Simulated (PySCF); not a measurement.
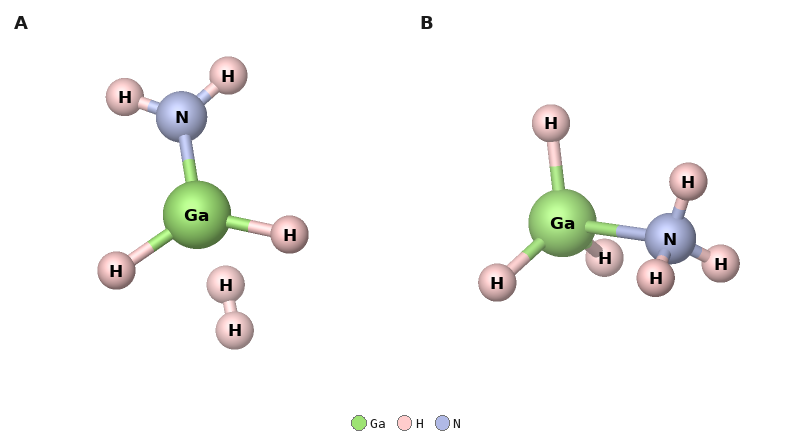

2 stationary structures of one formula. Geometries: PBE0-D4/def2-TZVP. Electronic energies: B3LYP-D4/def2-TZVPP (PySCF 2.14.0), without zero-point energy. No frequency run is at hand to confirm each as a minimum. Each is one conformer, not always the lowest.

**Which is lowest in energy, and by how much?**

B is lowest (C3v); A lies 13.3 kcal/mol above it (Cs).

Run times: of two timed runs behind this (B3LYP-D4/def2-TZVPP; inputs of 8 atoms), the shorter needed 6.8 s of wall time and the longer 7.2 s, on 4 threads of Arm Neoverse V1. The hosts were shared, so the times are rough.
